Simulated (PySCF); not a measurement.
# C4H4CrN4 (+3): ligand-field states

What do calculations give for the ligand-field states of C4H4CrN4 (+3)?

Computed with PySCF 2.14.0 and routines of our own; the level stands in each step. Atoms count from 0.

### 1 The starting structure

13 atoms, charge 3, states of the metal's open shell are computed; geometry from: model geometry, bond lengths from ionic radii.

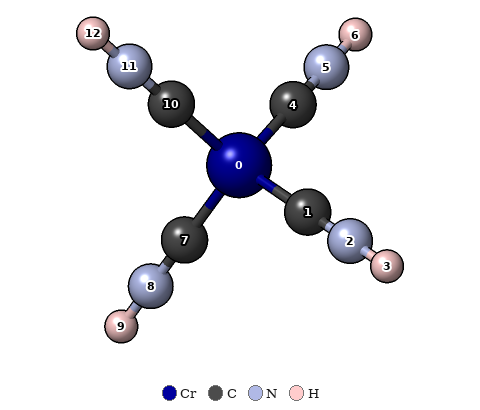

The starting geometry (chromium blue, carbon dark grey, nitrogen light blue, hydrogen pink); sticks join atoms by distance alone.

### 2 Ligand-field states: state-averaged CASSCF

The job: settings as JSON, then the geometry in Å.

```
{"job": {"kind": "lf", "basis": {"metal": "x2c-TZVPall", "ligand": "x2c-SVPall"}, "nevpt": true}, "charge": 3, "metal": "Cr", "open_shell": "d3"}
Cr     0.000000     0.000000     0.000000
C      1.082532     1.082532     1.082532
N      1.752258     1.752258     1.752259
H      2.335382     2.335382     2.335382
C     -1.082532    -1.082532     1.082532
N     -1.752258    -1.752258     1.752259
H     -2.335382    -2.335382     2.335382
C     -1.082532     1.082532    -1.082532
N     -1.752258     1.752258    -1.752259
H     -2.335382     2.335382    -2.335382
C      1.082532    -1.082532    -1.082532
N      1.752258    -1.752258    -1.752259
H      2.335382    -2.335382    -2.335382
```

Level: state-averaged CASSCF of the metal d shell, SC-NEVPT2 on the averaged canonical orbitals, state-interaction spin-orbit coupling.

Command:

```bash
> OMP_NUM_THREADS=1 python lf_run.py task.json out
```

One launch serves the whole session: the jobs run in the order shown.

Log:

```text
basis functions 180, electrons 77, active (3e, 5o)
stage 1: DIIS on the effective Fock matrix, level shift 0.30
cycle   1  E = -1416.3118309535  dE = -1.416e+03  max|g| = 1.978e+00
cycle   2  E = -1416.9659583763  dE = -6.541e-01  max|g| = 1.886e+00
cycle   3  E = -1417.5778319315  dE = -6.119e-01  max|g| = 1.372e+00
cycle   4  E = -1419.2748745244  dE = -1.697e+00  max|g| = 5.693e-01
cycle   5  E = -1419.6214171591  dE = -3.465e-01  max|g| = 1.562e-01
cycle   6  E = -1419.6537568879  dE = -3.234e-02  max|g| = 5.491e-02
cycle   7  E = -1419.6602147573  dE = -6.458e-03  max|g| = 3.290e-02
cycle   8  E = -1419.6628915182  dE = -2.677e-03  max|g| = 1.526e-02
cycle   9  E = -1419.6635364755  dE = -6.450e-04  max|g| = 1.554e-02
cycle  10  E = -1419.6637132851  dE = -1.768e-04  max|g| = 1.337e-02
cycle  11  E = -1419.6638103432  dE = -9.706e-05  max|g| = 7.884e-03
cycle  12  E = -1419.6638002728  dE =  1.007e-05  max|g| = 1.109e-02
cycle  13  E = -1419.6638194147  dE = -1.914e-05  max|g| = 1.013e-02
cycle  14  E = -1419.6638114583  dE =  7.956e-06  max|g| = 1.072e-02
cycle  15  E = -1419.6637918587  dE =  1.960e-05  max|g| = 1.191e-02
cycle  16  E = -1419.6637699441  dE =  2.191e-05  max|g| = 1.308e-02
cycle  17  E = -1419.6637354768  dE =  3.447e-05  max|g| = 1.458e-02
cycle  18  E = -1419.6636902473  dE =  4.523e-05  max|g| = 1.610e-02
cycle  19  E = -1419.6636261469  dE =  6.410e-05  max|g| = 1.803e-02
cycle  20  E = -1419.6635297397  dE =  9.641e-05  max|g| = 2.057e-02
cycle  21  E = -1419.6633817033  dE =  1.480e-04  max|g| = 2.410e-02
cycle  22  E = -1419.6631069224  dE =  2.748e-04  max|g| = 3.157e-02
cycle  23  E = -1419.6626243234  dE =  4.826e-04  max|g| = 4.184e-02
cycle  24  E = -1419.6618749831  dE =  7.493e-04  max|g| = 5.612e-02
stage 2: quasi-Newton rotations from the point of smallest gradient
cycle  26  E = -1419.6638994578  dE = -8.911e-05  max|g| = 2.083e-03
cycle  27  E = -1419.6639075077  dE = -8.050e-06  max|g| = 1.307e-03
cycle  28  E = -1419.6639088393  dE = -1.332e-06  max|g| = 3.177e-04
cycle  29  E = -1419.6639090535  dE = -2.142e-07  max|g| = 5.096e-05
cycle  30  E = -1419.6639090549  dE = -1.427e-09  max|g| = 4.364e-05
cycle  31  E = -1419.6639090580  dE = -3.068e-09  max|g| = 5.161e-06
converged average energy = -1419.6639090580

 mult deg   label        CASSCF/cm-1   NEVPT2/cm-1
   4   3   4T1                 0.0           0.0
   2   2   2E               5236.9         369.6
   2   3   2T1             14297.4       12731.2
   4   3   4T2             11869.1       13959.2
   2   3   2T2             16663.9       14436.7
   2   3   2T1             20565.1       17852.0
   4   3   4T1             22736.0       21721.7
   2   1   2A1             23210.2       23993.3
   2   3   2T2             27199.6       26538.9
   2   2   2E              28190.6       27835.9
   2   3   2T1             28876.1       28625.4
   4   1   4A2             24865.9       28768.4
   2   3   2T2             34105.0       32037.4
   2   3   2T2             38130.2       33520.9
   2   3   2T1             34910.7       34493.6
   2   1   2A2             39126.3       36060.5
   2   2   2E              40064.7       40301.0
   2   3   2T1             43312.1       42438.5
   2   2   2E              58261.7       51034.3
   2   3   2T2             61538.0       55536.1

spin-orbit levels / cm-1
      0.00  x4  4T1 0.82 2E 0.18
    135.94  x2  4T1 1.00
    304.97  x4  4T1 0.99
    426.01  x2  4T1 1.00
    752.38  x4  2E 0.81 4T1 0.19
  12893.81  x2  2T1 0.99
  12994.03  x4  2T1 0.99
  14033.55  x4  4T2 0.82 2T2 0.18
  14074.91  x2  4T2 0.87 2T2 0.13
  14252.26  x4  4T2 0.99
  14259.75  x2  4T2 0.99
  14679.91  x2  2T2 0.87 4T2 0.13
  14875.48  x4  2T2 0.82 4T2 0.18
  17993.02  x2  2T1 1.00
  18115.82  x4  2T1 0.99
  21854.95  x2  4T1 1.00
  21945.36  x4  4T1 0.99
  22040.85  x2  4T1 1.00
  22043.82  x4  4T1 1.00
  24244.41  x2  2A1 1.00
```

It took 35 s on 1 thread of Arm Neoverse N1, shared host; peak memory 0.44 GiB.

In short:

```
             quantity     value
spin-orbit constant ζ  208 cm⁻¹
```

Powder susceptibility:

```
T (K)  χT (cm³ K/mol)  μ(eff)
    2           0.599    2.19
    5           0.610    2.21
   10           0.629    2.24
   20           0.668    2.31
   30           0.706    2.38
   50           0.779    2.50
   75           0.865    2.63
  100           0.947    2.75
  150           1.104    2.97
  200           1.238    3.15
  250           1.343    3.28
  300           1.423    3.37
```

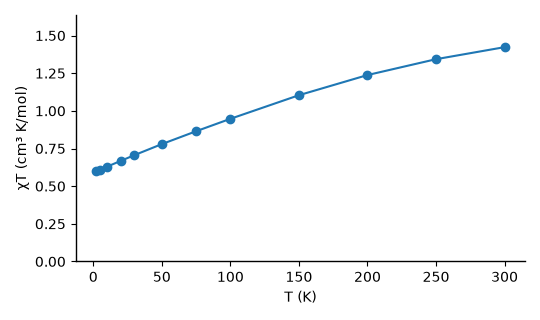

χT against temperature.

### 3 Ligand-field states: state-averaged CASSCF (soc bare)

The job, as its differences from that of step 2:

```diff
@@ -1,2 +1,2 @@
-{"job": {"kind": "lf", "basis": {"metal": "x2c-TZVPall", "ligand": "x2c-SVPall"}, "nevpt": true}, "charge": 3, "metal": "Cr", "open_shell": "d3"}
+{"job": {"kind": "lf", "basis": {"metal": "x2c-TZVPall", "ligand": "x2c-SVPall"}, "nevpt": true, "soc": "bare"}, "charge": 3, "metal": "Cr", "open_shell": "d3"}
 Cr     0.000000     0.000000     0.000000
```

Method: state-averaged CASSCF of the metal d shell, SC-NEVPT2 on the averaged canonical orbitals, state-interaction spin-orbit coupling.

Log:

```text
basis functions 180, electrons 77, active (3e, 5o)
stage 1: DIIS on the effective Fock matrix, level shift 0.30
cycle   1  E = -1416.3118309535  dE = -1.416e+03  max|g| = 1.978e+00
cycle   2  E = -1416.9659583763  dE = -6.541e-01  max|g| = 1.886e+00
cycle   3  E = -1417.5778319315  dE = -6.119e-01  max|g| = 1.372e+00
cycle   4  E = -1419.2748745244  dE = -1.697e+00  max|g| = 5.693e-01
cycle   5  E = -1419.6214171591  dE = -3.465e-01  max|g| = 1.562e-01
cycle   6  E = -1419.6537568879  dE = -3.234e-02  max|g| = 5.491e-02
cycle   7  E = -1419.6602147573  dE = -6.458e-03  max|g| = 3.290e-02
cycle   8  E = -1419.6628915182  dE = -2.677e-03  max|g| = 1.526e-02
cycle   9  E = -1419.6635364755  dE = -6.450e-04  max|g| = 1.554e-02
cycle  10  E = -1419.6637132851  dE = -1.768e-04  max|g| = 1.337e-02
cycle  11  E = -1419.6638103432  dE = -9.706e-05  max|g| = 7.884e-03
cycle  12  E = -1419.6638002728  dE =  1.007e-05  max|g| = 1.109e-02
cycle  13  E = -1419.6638194147  dE = -1.914e-05  max|g| = 1.013e-02
cycle  14  E = -1419.6638114583  dE =  7.956e-06  max|g| = 1.072e-02
cycle  15  E = -1419.6637918587  dE =  1.960e-05  max|g| = 1.191e-02
cycle  16  E = -1419.6637699441  dE =  2.191e-05  max|g| = 1.308e-02
cycle  17  E = -1419.6637354768  dE =  3.447e-05  max|g| = 1.458e-02
cycle  18  E = -1419.6636902473  dE =  4.523e-05  max|g| = 1.610e-02
cycle  19  E = -1419.6636261469  dE =  6.410e-05  max|g| = 1.803e-02
cycle  20  E = -1419.6635297397  dE =  9.641e-05  max|g| = 2.057e-02
cycle  21  E = -1419.6633817033  dE =  1.480e-04  max|g| = 2.410e-02
cycle  22  E = -1419.6631069224  dE =  2.748e-04  max|g| = 3.157e-02
cycle  23  E = -1419.6626243234  dE =  4.826e-04  max|g| = 4.184e-02
cycle  24  E = -1419.6618749831  dE =  7.493e-04  max|g| = 5.612e-02
stage 2: quasi-Newton rotations from the point of smallest gradient
cycle  26  E = -1419.6638994578  dE = -8.911e-05  max|g| = 2.083e-03
cycle  27  E = -1419.6639075077  dE = -8.050e-06  max|g| = 1.307e-03
cycle  28  E = -1419.6639088393  dE = -1.332e-06  max|g| = 3.177e-04
cycle  29  E = -1419.6639090535  dE = -2.142e-07  max|g| = 5.096e-05
cycle  30  E = -1419.6639090549  dE = -1.427e-09  max|g| = 4.364e-05
cycle  31  E = -1419.6639090580  dE = -3.068e-09  max|g| = 5.161e-06
converged average energy = -1419.6639090580

 mult deg   label        CASSCF/cm-1   NEVPT2/cm-1
   4   3   4T1                 0.0           0.0
   2   2   2E               5236.9         369.6
   2   3   2T1             14297.4       12731.2
   4   3   4T2             11869.1       13959.2
   2   3   2T2             16663.9       14436.7
   2   3   2T1             20565.1       17852.0
   4   3   4T1             22736.0       21721.7
   2   1   2A1             23210.2       23993.3
   2   3   2T2             27199.6       26538.9
   2   2   2E              28190.6       27835.9
   2   3   2T1             28876.1       28625.4
   4   1   4A2             24865.9       28768.4
   2   3   2T2             34105.0       32037.4
   2   3   2T2             38130.2       33520.9
   2   3   2T1             34910.7       34493.6
   2   1   2A2             39126.3       36060.5
   2   2   2E              40064.7       40301.0
   2   3   2T1             43312.1       42438.5
   2   2   2E              58261.7       51034.3
   2   3   2T2             61538.0       55536.1

spin-orbit levels / cm-1
      0.00  x4  4T1 0.74 2E 0.26
    344.24  x2  4T1 1.00
    705.40  x4  4T1 0.97
    979.47  x2  4T1 1.00
   1292.46  x4  2E 0.71 4T1 0.29
  13106.36  x2  2T1 0.96 4T2 0.04
  13336.16  x4  2T1 0.97
  14098.66  x4  4T2 0.72 2T2 0.28
  14186.74  x2  4T2 0.74 2T2 0.26
  14676.50  x4  4T2 0.98
  14699.31  x2  4T2 0.96 2T1 0.04
  15088.16  x2  2T2 0.74 4T2 0.26
  15514.29  x4  2T2 0.71 4T2 0.27
  18186.76  x2  2T1 0.98
  18432.20  x4  2T1 0.96
  22094.02  x2  4T1 0.99
  22312.77  x4  4T1 0.97
  22457.38  x2  4T1 1.00
  22468.94  x4  4T1 1.00
  24601.21  x2  2A1 0.99
```

Wall time 30 s (1 thread of Arm Neoverse N1, shared host); peak memory 0.45 GiB.

From this job:

```
             quantity     value
spin-orbit constant ζ  417 cm⁻¹
```

Powder susceptibility:

```
T (K)  χT (cm³ K/mol)  μ(eff)
    2           0.556    2.11
   20           0.582    2.16
  100           0.696    2.36
  300           0.974    2.79
```

### 4 Ligand-field states: state-averaged CASSCF (freeze False)

The job, as its differences from that of step 3:

```diff
@@ -1,2 +1,2 @@
-{"job": {"kind": "lf", "basis": {"metal": "x2c-TZVPall", "ligand": "x2c-SVPall"}, "nevpt": true, "soc": "bare"}, "charge": 3, "metal": "Cr", "open_shell": "d3"}
+{"job": {"kind": "lf", "basis": {"metal": "x2c-TZVPall", "ligand": "x2c-SVPall"}, "nevpt": true, "freeze": false}, "charge": 3, "metal": "Cr", "open_shell": "d3"}
 Cr     0.000000     0.000000     0.000000
```

Level: state-averaged CASSCF of the metal d shell, SC-NEVPT2 on the averaged canonical orbitals, state-interaction spin-orbit coupling.

Log:

```text
basis functions 180, electrons 77, active (3e, 5o)
stage 1: DIIS on the effective Fock matrix, level shift 0.30
cycle   1  E = -1416.3118309535  dE = -1.416e+03  max|g| = 1.978e+00
cycle   2  E = -1416.9659583763  dE = -6.541e-01  max|g| = 1.886e+00
cycle   3  E = -1417.5778319315  dE = -6.119e-01  max|g| = 1.372e+00
cycle   4  E = -1419.2748745244  dE = -1.697e+00  max|g| = 5.693e-01
cycle   5  E = -1419.6214171591  dE = -3.465e-01  max|g| = 1.562e-01
cycle   6  E = -1419.6537568879  dE = -3.234e-02  max|g| = 5.491e-02
cycle   7  E = -1419.6602147573  dE = -6.458e-03  max|g| = 3.290e-02
cycle   8  E = -1419.6628915182  dE = -2.677e-03  max|g| = 1.526e-02
cycle   9  E = -1419.6635364755  dE = -6.450e-04  max|g| = 1.554e-02
cycle  10  E = -1419.6637132851  dE = -1.768e-04  max|g| = 1.337e-02
cycle  11  E = -1419.6638103432  dE = -9.706e-05  max|g| = 7.884e-03
cycle  12  E = -1419.6638002728  dE =  1.007e-05  max|g| = 1.109e-02
cycle  13  E = -1419.6638194147  dE = -1.914e-05  max|g| = 1.013e-02
cycle  14  E = -1419.6638114583  dE =  7.956e-06  max|g| = 1.072e-02
cycle  15  E = -1419.6637918587  dE =  1.960e-05  max|g| = 1.191e-02
cycle  16  E = -1419.6637699441  dE =  2.191e-05  max|g| = 1.308e-02
cycle  17  E = -1419.6637354768  dE =  3.447e-05  max|g| = 1.458e-02
cycle  18  E = -1419.6636902473  dE =  4.523e-05  max|g| = 1.610e-02
cycle  19  E = -1419.6636261469  dE =  6.410e-05  max|g| = 1.803e-02
cycle  20  E = -1419.6635297397  dE =  9.641e-05  max|g| = 2.057e-02
cycle  21  E = -1419.6633817033  dE =  1.480e-04  max|g| = 2.410e-02
cycle  22  E = -1419.6631069224  dE =  2.748e-04  max|g| = 3.157e-02
cycle  23  E = -1419.6626243234  dE =  4.826e-04  max|g| = 4.184e-02
cycle  24  E = -1419.6618749831  dE =  7.493e-04  max|g| = 5.612e-02
stage 2: quasi-Newton rotations from the point of smallest gradient
cycle  26  E = -1419.6638994578  dE = -8.911e-05  max|g| = 2.083e-03
cycle  27  E = -1419.6639075077  dE = -8.050e-06  max|g| = 1.307e-03
cycle  28  E = -1419.6639088393  dE = -1.332e-06  max|g| = 3.177e-04
cycle  29  E = -1419.6639090535  dE = -2.142e-07  max|g| = 5.096e-05
cycle  30  E = -1419.6639090549  dE = -1.427e-09  max|g| = 4.364e-05
cycle  31  E = -1419.6639090580  dE = -3.068e-09  max|g| = 5.161e-06
converged average energy = -1419.6639090580

 mult deg   label        CASSCF/cm-1   NEVPT2/cm-1
   4   3   4T1                 0.0           0.0
   2   2   2E               5236.9         376.7
   2   3   2T1             14297.4       12750.7
   4   3   4T2             11869.1       13952.3
   2   3   2T2             16663.9       14423.8
   2   3   2T1             20565.1       17812.0
   4   3   4T1             22736.0       21659.0
   2   1   2A1             23210.2       23986.6
   2   3   2T2             27199.6       26536.6
   2   2   2E              28190.6       27812.7
   2   3   2T1             28876.1       28623.5
   4   1   4A2             24865.9       28752.1
   2   3   2T2             34105.0       31977.1
   2   3   2T2             38130.2       33452.9
   2   3   2T1             34910.7       34477.0
   2   1   2A2             39126.3       35996.1
   2   2   2E              40064.7       40246.8
   2   3   2T1             43312.1       42381.8
   2   2   2E              58261.7       50897.0
   2   3   2T2             61538.0       55396.8

spin-orbit levels / cm-1
      0.00  x4  4T1 0.82 2E 0.18
    134.69  x2  4T1 1.00
    303.82  x4  4T1 0.99
    424.76  x2  4T1 1.00
    756.82  x4  2E 0.81 4T1 0.19
  12911.70  x2  2T1 0.99
  13012.02  x4  2T1 0.99
  14024.32  x4  4T2 0.82 2T2 0.18
  14065.98  x2  4T2 0.87 2T2 0.13
  14244.27  x4  4T2 0.99
  14251.95  x2  4T2 0.99
  14666.58  x2  2T2 0.87 4T2 0.13
  14862.52  x4  2T2 0.82 4T2 0.18
  17951.76  x2  2T1 1.00
  18074.45  x4  2T1 0.99
  21791.09  x2  4T1 1.00
  21881.61  x4  4T1 0.99
  21976.94  x2  4T1 1.00
  21979.89  x4  4T1 1.00
  24236.41  x2  2A1 1.00
```

It took 36 s on 1 thread of Arm Neoverse N1, shared host; peak memory 0.44 GiB.

Key values:

```
             quantity     value
spin-orbit constant ζ  208 cm⁻¹
```

Powder susceptibility:

```
T (K)  χT (cm³ K/mol)  μ(eff)
    2           0.599    2.19
   20           0.669    2.31
  100           0.950    2.76
  300           1.426    3.38
```

### 5 Ligand-field states: state-averaged CASSCF (squeeze 0.6)

The job, as its differences from that of step 4:

```diff
@@ -1,4 +1,4 @@
-{"job": {"kind": "lf", "basis": {"metal": "x2c-TZVPall", "ligand": "x2c-SVPall"}, "nevpt": true, "freeze": false}, "charge": 3, "metal": "Cr", "open_shell": "d3"}
+{"job": {"kind": "lf", "basis": {"metal": "x2c-TZVPall", "ligand": "x2c-SVPall"}, "nevpt": true, "max_cycle": 99}, "charge": 3, "metal": "Cr", "open_shell": "d3"}
 Cr     0.000000     0.000000     0.000000
-C      1.082532     1.082532     1.082532
+C      0.649519     0.649519     0.649519
 N      1.752258     1.752258     1.752259
```

Level: state-averaged CASSCF of the metal d shell, SC-NEVPT2 on the averaged canonical orbitals, state-interaction spin-orbit coupling.

Log:

```text
basis functions 180, electrons 77, active (3e, 5o)
stage 1: DIIS on the effective Fock matrix, level shift 0.30
cycle   1  E = -1413.3175967944  dE = -1.413e+03  max|g| = 2.294e+00
cycle   2  E = -1412.2311001448  dE =  1.086e+00  max|g| = 2.014e+00
cycle   3  E = -1411.6552062502  dE =  5.759e-01  max|g| = 3.376e+00
cycle   4  E = -1413.5278232849  dE = -1.873e+00  max|g| = 2.279e+00
cycle   5  E = -1415.0620090309  dE = -1.534e+00  max|g| = 1.994e+00
cycle   6  E = -1416.7901527799  dE = -1.728e+00  max|g| = 6.794e-01
cycle   7  E = -1416.4698717689  dE =  3.203e-01  max|g| = 1.174e+00
cycle   8  E = -1416.2469992686  dE =  2.229e-01  max|g| = 1.381e+00
cycle   9  E = -1417.1370886232  dE = -8.901e-01  max|g| = 1.056e+00
cycle  10  E = -1418.0661370992  dE = -9.290e-01  max|g| = 6.822e-01
cycle  11  E = -1418.5160561025  dE = -4.499e-01  max|g| = 3.869e-01
cycle  12  E = -1418.6177287274  dE = -1.017e-01  max|g| = 1.778e-01
cycle  13  E = -1418.6402372670  dE = -2.251e-02  max|g| = 7.851e-02
cycle  14  E = -1418.6449598635  dE = -4.723e-03  max|g| = 3.920e-02
cycle  15  E = -1418.6466480174  dE = -1.688e-03  max|g| = 2.766e-02
stage 2: quasi-Newton rotations from the point of smallest gradient
cycle  17  E = -1418.6475854916  dE = -9.375e-04  max|g| = 1.428e-02
cycle  18  E = -1418.6484769136  dE = -8.914e-04  max|g| = 1.275e-02
cycle  19  E = -1418.6485062885  dE = -2.937e-05  max|g| = 1.634e-02
cycle  20  E = -1418.6488389757  dE = -3.327e-04  max|g| = 3.991e-03
cycle  21  E = -1418.6488782607  dE = -3.928e-05  max|g| = 1.603e-03
cycle  22  E = -1418.6488871951  dE = -8.934e-06  max|g| = 8.271e-04
cycle  23  E = -1418.6488883421  dE = -1.147e-06  max|g| = 4.200e-04
cycle  24  E = -1418.6488887418  dE = -3.997e-07  max|g| = 2.026e-04
cycle  25  E = -1418.6488888866  dE = -1.447e-07  max|g| = 8.199e-05
cycle  26  E = -1418.6488889053  dE = -1.870e-08  max|g| = 4.997e-05
cycle  27  E = -1418.6488889097  dE = -4.417e-09  max|g| = 1.305e-05
cycle  28  E = -1418.6488889104  dE = -7.003e-10  max|g| = 3.985e-06
converged average energy = -1418.6488889104

 mult deg   label        CASSCF/cm-1   NEVPT2/cm-1
   2   2   2E                  0.0           0.0
   2   2   2E             -61062.5      243481.0
   4   1   4A2           -148050.3      265953.9
   2   2   2E            -133075.8      269757.8
   2   1   2A2           -142055.6      276683.7
   2   1   2A1           -119145.9      278730.7
   4   2   4E            -150898.1      282150.3
   2   2   2E              88833.5      288355.2
   2   2   2E            -150777.3      295159.5
   2   1   2A1           -136421.4      296077.8
   2   1   2A2           -136416.5      296089.9
   2   2   2E            -137215.8      297035.8
   2   2   2E            -123359.0      310851.3
   2   2   2E            -167974.3      313963.2
   4   1   4A2           -160952.6      314166.7
   2   1   2A2           -153982.0      318229.0
   2   2   2E            -151305.9      320903.7
   2   1   2A1              5927.7      321147.2
   4   1   4A2             -9990.3      321409.8
   2   2   2E               -596.4      323571.0
   2   2   2E            -157129.8      326371.7
   4   1   4A1           -158466.3      327533.8
   2   1   2A2           -156097.6      327564.9
   4   2   4E            -158384.9      327596.1
   2   1   2A1           -156531.8      328327.0
   2   1   2A2             -1377.0      330181.8
   2   2   2E            -113439.4      330887.8
   4   2   4E            -115317.6      332621.8
   2   1   2A1           -151241.7      333087.3
   2   2   2E            -108131.2      336973.8
   2   1   2A1           -108480.5      338063.5
   2   1   2A2           -108486.6      338074.6
   2   2   2E            -101731.0      342492.6

spin-orbit levels / cm-1
      0.00  x2  2E 1.00
     78.81  x2  2E 1.00
 243413.41  x2  2E 1.00
 243627.23  x2  2E 1.00
 265992.86  x2  4A2 1.00
 265993.17  x2  4A2 1.00
 269796.74  x2  2E 1.00
 269797.40  x2  2E 1.00
 276721.80  x2  2A2 1.00
 278771.11  x2  2A1 1.00
 282085.25  x2  4E 1.00
 282154.15  x2  4E 1.00
 282223.89  x2  4E 1.00
 282294.49  x2  4E 1.00
 288287.25  x2  2E 1.00
 288501.67  x2  2E 1.00
 295168.99  x2  2E 1.00
 295229.44  x2  2E 1.00
 296019.85  x2  2A1 0.53 2A2 0.47
 296226.65  x2  2A2 0.53 2A1 0.47
 296970.11  x2  2E 1.00
 297180.11  x2  2E 1.00
 310795.09  x2  2E 1.00
 310986.17  x2  2E 1.00
 313961.13  x2  2E 0.99
 314029.44  x2  2E 0.94 4A2 0.06
 314208.27  x2  4A2 0.99
 314216.05  x2  4A2 0.94 2E 0.06
 318267.19  x2  2A2 1.00
 320914.29  x2  2E 0.99
```

Run time: 29 s. Hardware: 1 thread of Arm Neoverse N1, shared host; peak memory 0.45 GiB.

It converged, yet the result is unsound: one atom of the first bond was moved so that the bond is 0.6 times as long.

### 6 The runs side by side

From the NEVPT2 states (cm⁻¹; the spread is that of the fitted one-electron ligand-field levels):

```
step       setting  ground state  next state  orbital spread  Racah B    ζ  μ(eff), 300 K
   2      as given           4T1   2E at 370           12618      698  208           3.37
   3      soc bare           4T1   2E at 370           12618      698  417           2.79
   4  freeze False           4T1   2E at 377           12595      695  208           3.38
```

### 7 What came out

| quantity | value |
| --- | --- |
| spin-orbit constant ζ (step 2, state-averaged CASSCF) | 208 cm⁻¹ |
| ground multiplicity, μ(eff) at 300 K (step 2, 4 donors at 1.88 Å) | 4, 3.37 μB |
| ground multiplicity, μ(eff) at 300 K (step 3, 4 donors at 1.88 Å) | 4, 2.79 μB |
| ground multiplicity, μ(eff) at 300 K (step 4, 4 donors at 1.88 Å) | 4, 3.38 μB |
| runs | 0 failed, 1 ended on unsound input |

In steps 2, 3 the ground spin is not settled: NEVPT2 puts multiplicity 4 lowest, 370 cm⁻¹ below multiplicity 2, within the method's error. In step 2, χT goes from 0.60 at 2 K to 1.42 cm³ K/mol at 300 K, as higher levels fill or mix in. The bare spin-orbit operator lacks the screening by other electrons, so its ζ comes out too large. In step 4 the ground spin is not settled: NEVPT2 puts multiplicity 4 lowest, 377 cm⁻¹ below multiplicity 2, within the method's error.
